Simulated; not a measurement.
# Kohn anomalies in Al-Os-Al stack of (100) layers

Aim: see how the phonons of Al-Os-Al stack of (100) layers along the first symmetry line respond to the electronic smearing. The first relaxation steps of the session are not shown, so no cell shown is the starting entry, unless a step says so.

Program: an electronic-structure code. Level of theory: DFT LDA, scalar-relativistic, plane waves, PAW; PAW set soft_1. Results are calculated unless marked as measured.

## Step 1: The cell after earlier relaxation steps

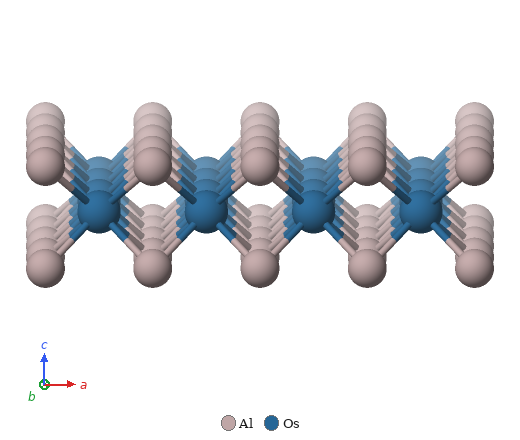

Start, viewed nearly edge on; aluminium light grey, osmium blue. 4×4×1 cells are drawn. Some periodic images of atoms are drawn too.

The cell holds 3 atoms: 2 Al and 1 Os. Its edges and angles: a = 2.949 Å, b = 2.949 Å, c = 31.464 Å, α = 90.0°, β = 90.0°, γ = 90.0°. Vacuum lies along c.

## Step 2: Tight relaxation

Phonons are second derivatives about the minimum, so the remaining forces must be small: the thresholds are tightened. Earlier relaxation steps are not shown.

input.yaml reads:

```yaml
crystal:
  lattice:
    - [2.94851564, 0.0, 0.0]
    - [0.0, 2.94851564, 0.0]
    - [0.0, 0.0, 31.4635181842]
  atoms:
    - { symbol: Al, position: [0.0, 0.0, 0.1909355616] }
    - { symbol: Os, position: [0.5, 0.5, 0.2356977359] }
    - { symbol: Al, position: [0.0, 0.0, 0.2804599102] }
  periodic: [true, true, false]
kpoints:
  mp_grid: { grid: [10, 10, 1] }
hamiltonian:
  xc: lda
  pseudopotentials: { kind: paw, paw: { folder: soft_1 }, xc_functional: pbe }
scf:
  occupations: { method: methfessel_paxton, width: 0.2 }
output:
  forces: true
  stress: true
  eigenvalues: true
  write_density: true
  write_potential: true
  elf: true
  volumetric_format: npy
relax:
  adjacent_minimum: "off"
  f_tol: 0.001
  max_steps: 60
  cell: { stress_2d_tol: 0.002 }
```

On the command line:

```bash
$ dft run input.yaml --threads 4 --pin off --max-ram 12288MiB --backend cpu --events-out ev --progress --plain --runs-dir out
```

Numbers of over 12 decimals in the logs are rounded to 6 here.

Log:

```text
[the first part of the log is left out]
  E_paw        = -9674.268450  (= ΣΔE_a)
  E_vpaw       = -265.551366  (= ΣTr[D̂ρ^β])
  E_aug_tail   = 0.000471  (compensation charges beyond the density's cutoff)
  E_ewald      = 15443.444389
  E_core_change = 0.474256  (= ΣΔE_core)
  E_smearing   = -0.007342  (= −TS)
  E_closure    = 0.000000  (closes the sum)
  Σ components = -12144.651932   (vs F -12144.651932, Δ=0.00e0)
--- Forces (eV/Å), atoms counted from 1 ---
  atom   1  Al    -0.00000000     0.00000000     0.00003024
  atom   2  Os    -0.00000000    -0.00000000     0.00000000
  atom   3  Al     0.00000000     0.00000000    -0.00003024
  max |Σ_I F_I| component: 4.63e-23 eV/Å
--- 2D stress c σ (N/m, compression-positive) ---
        0.000182      -0.000000       0.000000
       -0.000000       0.000182       0.000000
        0.000000       0.000000       0.000000
  P = ½ c Tr σ = 0.0002 N/m
--- Band table (eV; the first three rows and the last of 21) ---
  k-point 0: bands = ["-89.5587", "-48.9337", "-48.9337", "-48.9146", "-14.7417", "-10.8521", "-9.1331", "-8.7000", "-5.3458", "-5.3458", "-4.2463", "-3.9237", "-3.3749", "-0.4098", "-0.1635"]
  k-point 1: bands = ["-89.5576", "-48.9594", "-48.9315", "-48.9119", "-14.5203", "-10.7755", "-8.9750", "-8.5905", "-5.6879", "-5.3001", "-4.2678", "-4.1839", "-3.0800", "-0.2727", "0.0095"]
  k-point 2: bands = ["-89.5550", "-49.0261", "-48.9258", "-48.9049", "-13.8832", "-10.5823", "-8.6090", "-8.2676", "-6.2574", "-5.1768", "-5.0037", "-4.0671", "-2.5928", "-0.7641", "0.2376"]
  k-point 20: bands = ["-89.5373", "-49.1671", "-49.1671", "-48.8609", "-11.2260", "-8.6726", "-8.6726", "-6.0631", "-5.5288", "-5.5288", "-2.9442", "-2.0820", "-1.5326", "-0.6443", "0.1986"]
--- Relaxed structure (3 steps of the walk, 3 accepted, 1 SCFs on fresh bases) ---
  F+E_penalty+E_count = -12144.65193151 eV   max|allowed force component| = 3.024e-5 eV/Å   (the final SCF, on the basis selected at the relaxed cell)
  cell:  # Å, volume = 273.7790 Å³
    - [2.949826, 0, 0]
    - [0, 2.949826, 0]
    - [0, 0, 31.4635181842]
  atoms:
    - { symbol: Al, position: [0, 0, 0.191000] }
    - { symbol: Os, position: [0.5, 0.5, 0.235698] }
    - { symbol: Al, position: [0, 0, 0.280396] }
```

The job ended after 10 s (4 threads of Arm Neoverse V1, shared host; peak memory 0.52 GiB; 37 s of CPU time).

Little changed from the start: no atom moved by 0.005 Å and no cell edge by 0.1 %.

This step gave:

* metallic on mesh: yes
* gap on the k-mesh: 0 eV

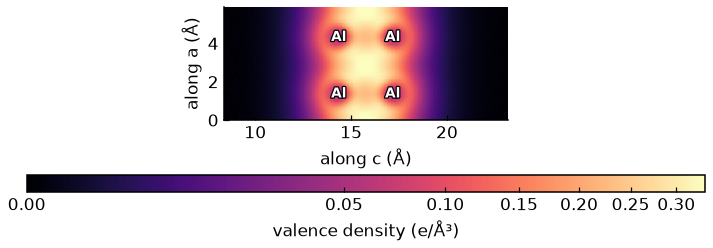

Valence density in the ca plane at fractional y = 0.000, with atoms of Al within 0.2 Å of it. It is the smooth field of the valence electrons, not physical close to the nuclei. The map starts off the cell's origin, so that atoms lie inside it. The colour scale is stretched toward low values. The far vacuum is left out of the map.

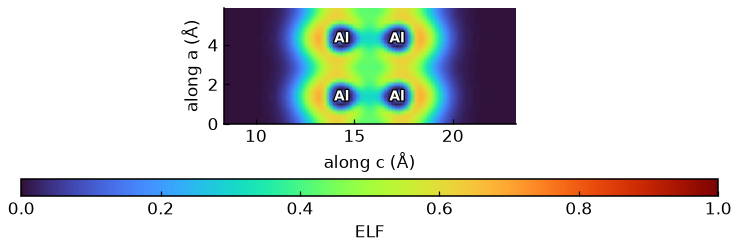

ELF in the ca plane at fractional y = 0.000, with atoms of Al within 0.2 Å of it. It is the smooth field of the valence electrons, not physical close to the nuclei. The map starts off the cell's origin, so that atoms lie inside it. The far vacuum is left out of the map.

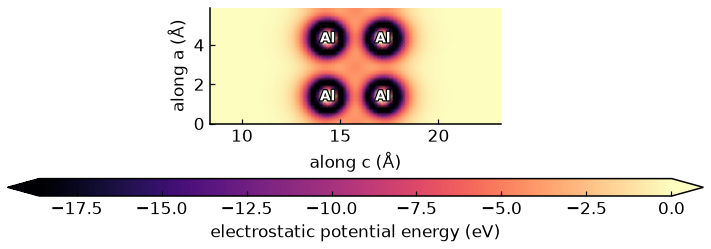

Electrostatic potential energy in the ca plane at fractional y = 0.000, with atoms of Al within 0.2 Å of it. With pseudopotentials it is smooth inside the atoms' cores, unlike the true potential. The map starts off the cell's origin, so that atoms lie inside it. The far vacuum is left out of the map.

## Step 3: Wavevectors along a line: Fermi–Dirac smearing of 0.1 eV

The smearing blurs the Fermi surface that screens the phonons; a Fermi–Dirac width is an electronic temperature.

input.yaml reads:

```yaml
crystal:
  lattice:
    - [2.9498262156, 0.0, 0.0]
    - [0.0, 2.9498262156, 0.0]
    - [0.0, 0.0, 31.4635181842]
  atoms:
    - { symbol: Al, position: [0.0, 0.0, 0.1909996009] }
    - { symbol: Os, position: [0.5, 0.5, 0.2356977359] }
    - { symbol: Al, position: [0.0, 0.0, 0.2803958709] }
  periodic: [true, true, false]
kpoints:
  mp_grid: { grid: [16, 16, 1] }
hamiltonian:
  xc: lda
  pseudopotentials: { kind: paw, paw: { folder: soft_1 }, xc_functional: pbe }
scf:
  occupations: { method: fermi_dirac, width: 0.1 }
output:
  eigenvalues: true
phonons:
  method: dfpt
  qpoints:
    - [0, 0, 0]
    - [0.0, 0.0625, 0.0]
    - [0.0, 0.1875, 0.0]
    - [0.0, 0.3125, 0.0]
    - [0.0, 0.4375, 0.0]
```

Log:

```text
Warning: crystal.symmetry: narrowed to the stabiliser of the run's FFT grids — unitary ops 16 → 8. A phonons.method: dfpt run fills in the rows of the dynamical matrix that it does not solve by its symmetry operations, which is exact only for operations that map its FFT grids onto themselves: filled in by any other, the frequencies could depend on the order in which like atoms are typed, or, by more than the grids' own error, on where the crystal sits among the grids' points. Excluded: 8 operations. The run can therefore solve more perturbations, solve them on more k-points, or both, and cost more. [rest of the remark cut]
[...]
Crystal: 3 atoms, lattice volume = 273.779 Å³
Basis set: ecut = 420 eV, 5221 PW (Γ), exchange–correlation on 40×40×432 points (8 copies of the dense FFT grid, shifted against one another)
Bands: 15, of which v1, the nominal top of the filled ones, is band 11 counted from 1 (10 counted from 0)
Symmetry: 16 space group operations
k-points: 45 of 256 (irreducible under 8 space group operations)
[...]
SCF iter   1: F=—  HF=-12147.568616 eV  |F-HF|=—  |Δ(HF+E_count)|=         —  Δρ=2.98e-2  dr2=1.49e1  ethr=3.10e-3  ⟨swp⟩=16.0  Hψ=7545  notcnv=0
[...]
SCF iter  13: F=-12144.692693 eV  HF=-12144.692693 eV  |F-HF|=4.37e-11  |Δ(HF+E_count)|=  4.18e-11  Δρ=3.99e-8  dr2=8.57e-12  ethr=1.00e-12  ⟨swp⟩=16.2  Hψ=6534  notcnv=0
SCF 1 converged in 13 iterations: F = -12144.692693 eV  dr2 = 8.57e-12
[...]
NSCF: frozen V_eff on 45 k-points
WARN: eigensolver did not converge (k=32): 1 band(s) unlocked after 3 eigensolves, warm-restarted (20 sweeps on the last) at ethr=1.03e-12 eV (storage-precision floor; scheduled 1.00e-12 eV) (lowest unlocked band 14, counted from 0; max residual 3.23e-4 eV among the unlocked bands, 3.23e-4 eV over every band; other slots of this pass that fall short are told together in one closing line; warning suppressed until the next SCF loop or pass starts)
[...]
DFPT response loops at q = (0, 0, 0) (fractional): preconditioner auto → none (partly filled bands, converged f_vac=0.751); β = 0.50; Broyden in place of MSR1
[...]
SCF converged after 13 iterations
Free energy (F): -12144.692693 eV
[...]
Internal energy: -12144.613525 eV  (E = F + TS)
E sigma→0 (E₀):  -12144.653109 eV
Entropy (-TS):   -0.079167 eV (-26.389 meV/atom)
Fermi energy:    -3.941994 eV
[...]
--- Band table (eV; the first three rows and the last of 45) ---
  k-point 0: bands = [... 7 lower, -8.6275, -5.2753, -5.2753, -4.1857, -3.8562, -3.3133, -0.3820, -0.1417]
  k-point 1: bands = [... 7 lower, -8.5844, -5.4252, -5.2572, -4.1598, -3.9989, -3.1836, -0.3261, -0.0726]
  k-point 2: bands = [... 7 lower, -8.4569, -5.7629, -5.2050, -4.3660, -4.0923, -2.8921, -0.1783, 0.1231]
  k-point 44: bands = [... 7 lower, -5.9957, -5.4497, -5.4497, -2.8666, -2.0129, -1.4592, -0.5695, 0.2674]
--- Phonons (Γ-DFPT): 6 representative perturbations + reference (Σ response iterations 25) ---
  ASR residual: 1.097e-4 → 0.000e0 eV/Å²; symmetrization residual: 1.842e-6 eV/Å²
  The last average, over the group as it would stand without the narrowing to the FFT grids, took up to 1.202e-6 eV/Å² of the zone centre's force constants
  ASR residual per site (eV/Å²): 4.04e-5 1.10e-4 4.00e-5
  Γ frequencies (cm⁻¹): 0.00 0.00 0.00 228.22 254.57 254.57 270.39 270.39 326.06
  non-analytic LO–TO correction: not included (Born effective charges unavailable; polar crystals: no LO–TO splitting at Γ)
--- Phonons (arbitrary-q DFPT): 5 explicit q-points ---
  q = [0, 0, 0] (of the zone-centre solve; hermiticity 3.26e-7, symmetrization 1.83e-12, taken by the last average 1.06e-7): -0.00 -0.00 0.00 228.22 254.57 254.57 270.39 270.39 326.06
  q = [0, 0.0625, 0] (9 solved perturbations on 144 of 256 k-point pairs; hermiticity 2.25e-7, symmetrization 7.59e-10, taken by the last average 3.67e-7): -2.22 26.05 30.04 225.75 253.75 257.99 269.72 270.05 327.46
[...]
sum rule: each row above includes the acoustic sum rule's correction from the zone centre's row sums; it moved no ω² by more than (0.64 cm⁻¹)²
```

Elapsed: 11 min, on 4 threads; peak memory 1.5 GiB; 42 min of CPU time.

Each wavevector solved by linear response. The frequency by |q| along the line; 7 of 9 lines:

| \|q\| along the line (Å⁻¹) | mode 1 (cm⁻¹) | mode 2 (cm⁻¹) | mode 3 (cm⁻¹) | mode 4 (cm⁻¹) | mode 5 (cm⁻¹) | mode 6 (cm⁻¹) | mode 7 (cm⁻¹) |
| --- | --- | --- | --- | --- | --- | --- | --- |
| 0.000 | 0 | 0 | 0 | 228 | 255 | 255 | 270 |
| 0.133 | -2.22 | 26.1 | 30.0 | 226 | 254 | 258 | 270 |
| 0.399 | -14.5 | 74.2 | 88.3 | 221 | 249 | 265 | 267 |
| 0.666 | -36.8 | 111 | 127 | 219 | 246 | 259 | 267 |
| 0.932 | -62.0 | 130 | 149 | 219 | 245 | 255 | 268 |

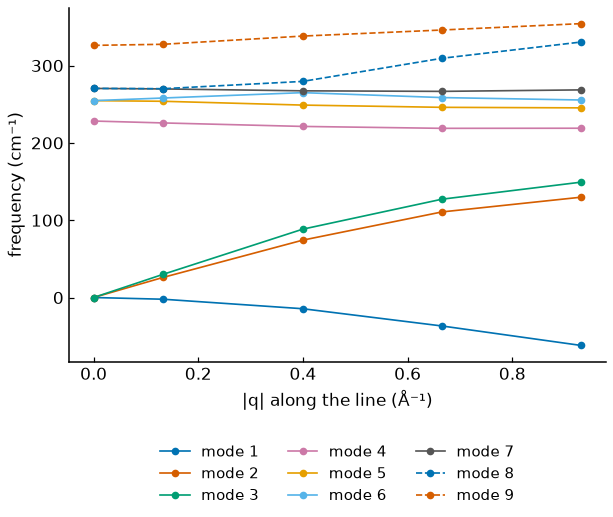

Frequency, plotted against |q| along the line.

## Step 4: Phonons along a line: Fermi–Dirac smearing of 0.25 eV

Each wavevector is solved by itself, so no interpolation smooths a dip of the branch.

Edit input.yaml of step 3 so:

```diff
@@ -16,3 +16,3 @@
 scf:
-  occupations: { method: fermi_dirac, width: 0.1 }
+  occupations: { method: fermi_dirac, width: 0.25 }
 output:
```

Wider smearing eases the sum over k-points of a metal but moves the result away from its zero-temperature value.

Log:

```text
[...]
band count auto-derived: 18 (N_el = 22.0; filled up to band 11; 15 by the electrons, moments and atoms)
[...]
Crystal: 3 atoms, lattice volume = 273.779 Å³
Basis set: ecut = 420 eV, 5221 PW (Γ), exchange–correlation on 40×40×432 points (8 copies of the dense FFT grid, shifted against one another)
Bands: 18, of which v1, the nominal top of the filled ones, is band 11 counted from 1 (10 counted from 0)
Symmetry: 16 space group operations
k-points: 45 of 256 (irreducible under 8 space group operations)
[...]
SCF iter   1: F=—  HF=-12147.702724 eV  |F-HF|=—  |Δ(HF+E_count)|=         —  Δρ=2.93e-2  dr2=1.44e1  ethr=3.10e-3  ⟨swp⟩=16.5  Hψ=8986  notcnv=0
[...]
SCF iter  12: F=-12144.861245 eV  HF=-12144.861245 eV  |F-HF|=1.27e-11  |Δ(HF+E_count)|=  2.18e-11  Δρ=2.51e-8  dr2=2.37e-12  ethr=1.00e-12  ⟨swp⟩=19.3  Hψ=8142  notcnv=0
SCF 1 converged in 12 iterations: F = -12144.861245 eV  dr2 = 2.37e-12
[...]
SCF converged after 12 iterations
Free energy (F): -12144.861245 eV
[...]
Internal energy: -12144.497843 eV  (E = F + TS)
E sigma→0 (E₀):  -12144.679544 eV
Entropy (-TS):   -0.363401 eV (-121.134 meV/atom)
Fermi energy:    -3.990968 eV
[...]
--- Band table (eV; the first three rows and the last of 45) ---
  k-point 0: bands = [... 7 lower, -8.6919, -5.3462, -5.3462, -4.2018, -3.9346, -3.3084, -0.3674 (-0.3746°), -0.1293 (-0.1575°), ... 3 higher]
  k-point 1: bands = [... 7 lower, -8.6486, -5.4921, -5.3282, -4.1760, -4.0765, -3.1808, -0.3113 (-0.3181°), -0.0602 (-0.0886°), ... 3 higher]
  k-point 2: bands = [... 7 lower, -8.5194, -5.8223, -5.2763, -4.4417, -4.1085, -2.8913, -0.1635 (-0.1684°), 0.1356 (0.1085°), ... 3 higher]
  k-point 44: bands = [... 7 lower, -6.0520, -5.4802, -5.4802, -2.8626, -2.0893, -1.4454, -0.5880, 0.2074, ... 3 higher]
  ° read free of the cell's end (the report's vacuum.weakly_bound_levels)
[...]
ASR residual: 8.419e-4 → 0.000e0 eV/Å²; symmetrization residual: 1.086e-6 eV/Å²
[...]
ASR residual per site (eV/Å²): 6.14e-5 8.42e-4 6.12e-5
  Γ frequencies (cm⁻¹): 0.00 0.00 0.00 235.72 254.15 254.15 272.13 272.13 328.21
[...]
--- Phonons (arbitrary-q DFPT): 5 explicit q-points ---
[...]
```

It took 12 min on 4 threads; peak memory 1.6 GiB.

Each wavevector solved by linear response. Table of frequency by |q| along the line; 7 of 9 lines:

| \|q\| along the line (Å⁻¹) | mode 1 (cm⁻¹) | mode 2 (cm⁻¹) | mode 3 (cm⁻¹) | mode 4 (cm⁻¹) | mode 5 (cm⁻¹) | mode 6 (cm⁻¹) | mode 7 (cm⁻¹) |
| --- | --- | --- | --- | --- | --- | --- | --- |
| 0.000 | 0 | 0 | 0 | 236 | 254 | 254 | 272 |
| 0.133 | -3.49 | 26.4 | 33.1 | 233 | 254 | 258 | 271 |
| 0.399 | -15.7 | 75.3 | 91.8 | 228 | 250 | 267 | 279 |
| 0.666 | -32.8 | 114 | 131 | 226 | 247 | 261 | 291 |
| 0.932 | -50.9 | 135 | 152 | 226 | 246 | 257 | 295 |

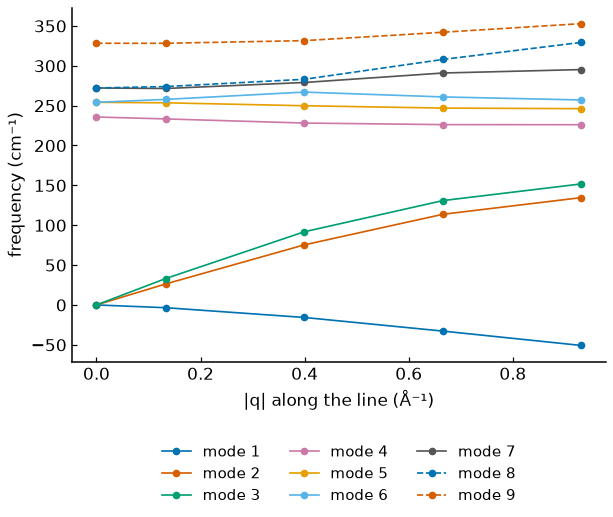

Frequency, plotted against |q| along the line.

Against step 3 (now smearing width 0.25 eV), the free energy moves by -56.2 meV an atom.

## Step 5: Phonons along a line: Fermi–Dirac smearing of 0.04 eV

Each wavevector is solved by itself, so no interpolation smooths a dip of the branch.

Edit input.yaml of step 4 so:

```diff
@@ -16,3 +16,3 @@
 scf:
-  occupations: { method: fermi_dirac, width: 0.25 }
+  occupations: { method: fermi_dirac, width: 0.04 }
 output:
```

Narrower smearing comes nearer the zero-temperature value but asks more of the mesh.

Log:

```text
[...]
Crystal: 3 atoms, lattice volume = 273.779 Å³
Basis set: ecut = 420 eV, 5221 PW (Γ), exchange–correlation on 40×40×432 points (8 copies of the dense FFT grid, shifted against one another)
Bands: 15, of which v1, the nominal top of the filled ones, is band 11 counted from 1 (10 counted from 0)
Symmetry: 16 space group operations
k-points: 45 of 256 (irreducible under 8 space group operations)
[...]
SCF iter   1: F=—  HF=-12147.537820 eV  |F-HF|=—  |Δ(HF+E_count)|=         —  Δρ=2.98e-2  dr2=1.49e1  ethr=3.10e-3  ⟨swp⟩=17.2  Hψ=7798  notcnv=0
[...]
SCF iter  13: F=-12144.655179 eV  HF=-12144.655179 eV  |F-HF|=9.09e-12  |Δ(HF+E_count)|=  2.69e-10  Δρ=2.06e-8  dr2=1.46e-12  ethr=1.00e-12  ⟨swp⟩=14.7  Hψ=6286  notcnv=0
SCF 1 converged in 13 iterations: F = -12144.655179 eV  dr2 = 1.46e-12
[...]
SCF converged after 13 iterations
Free energy (F): -12144.655179 eV
[...]
Internal energy: -12144.638169 eV  (E = F + TS)
E sigma→0 (E₀):  -12144.646674 eV
Entropy (-TS):   -0.017010 eV (-5.670 meV/atom)
Fermi energy:    -3.969289 eV
[...]
--- Band table (eV; the first three rows and the last of 45) ---
  k-point 0: bands = [... 7 lower, -8.6584, -5.3034, -5.3034, -4.2175, -3.8820, -3.3496, -0.4024, -0.1584]
  k-point 1: bands = [... 7 lower, -8.6154, -5.4540, -5.2852, -4.1918, -4.0250, -3.2196, -0.3467, -0.0892]
  k-point 2: bands = [... 7 lower, -8.4883, -5.7931, -5.2330, -4.3928, -4.1245, -2.9279, -0.2006, 0.1061]
  k-point 44: bands = [... 7 lower, -6.0243, -5.4899, -5.4899, -2.9118, -2.0393, -1.5033, -0.6081, 0.2340]
[...]
ASR residual: 1.512e-4 → 0.000e0 eV/Å²; symmetrization residual: 2.218e-6 eV/Å²
[...]
ASR residual per site (eV/Å²): 1.68e-5 1.51e-4 1.66e-5
  Γ frequencies (cm⁻¹): 0.00 0.00 0.00 226.65 254.97 254.97 269.55 269.55 321.92
[...]
--- Phonons (arbitrary-q DFPT): 5 explicit q-points ---
[...]
```

Elapsed: 10 min, on 4 threads; peak memory 1.5 GiB; 40 min of CPU time.

Each wavevector solved by linear response. The frequency by |q| along the line; 7 of 9 lines:

| \|q\| along the line (Å⁻¹) | mode 1 (cm⁻¹) | mode 2 (cm⁻¹) | mode 3 (cm⁻¹) | mode 4 (cm⁻¹) | mode 5 (cm⁻¹) | mode 6 (cm⁻¹) | mode 7 (cm⁻¹) |
| --- | --- | --- | --- | --- | --- | --- | --- |
| 0.000 | 0 | 0 | 0 | 227 | 255 | 255 | 270 |
| 0.133 | -1.94 | 24.7 | 26.0 | 224 | 254 | 258 | 268 |
| 0.399 | -14.0 | 73.8 | 82.0 | 220 | 249 | 258 | 264 |
| 0.666 | -40.1 | 109 | 123 | 215 | 246 | 251 | 257 |
| 0.932 | -67.9 | 127 | 141 | 215 | 245 | 248 | 254 |

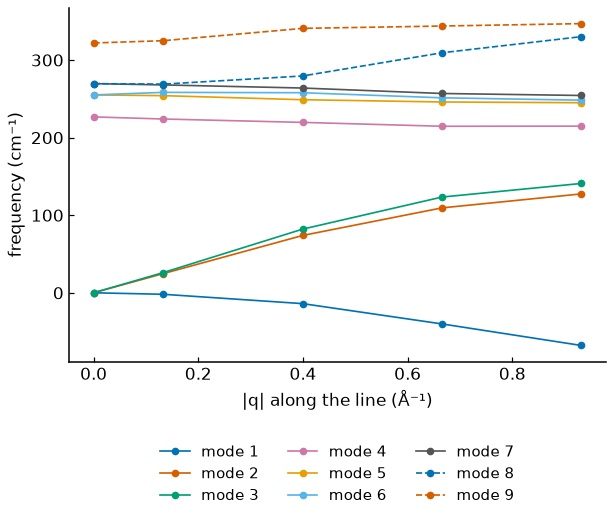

Frequency against |q| along the line.

Against step 3 (now smearing width 0.04 eV), the free energy moves by +12.5 meV an atom.

(Continued in part 2 of 2.)

[Logs are printed without paths, hosts, clocks, repeated set-up lines and the standing remarks that a program may print on its own settings, such as how far it seeks lower states.]

[Hosts, paths, dates, database ids (printed as entryN), source tags and the programs' standing remarks are cut or masked in the printed files.]
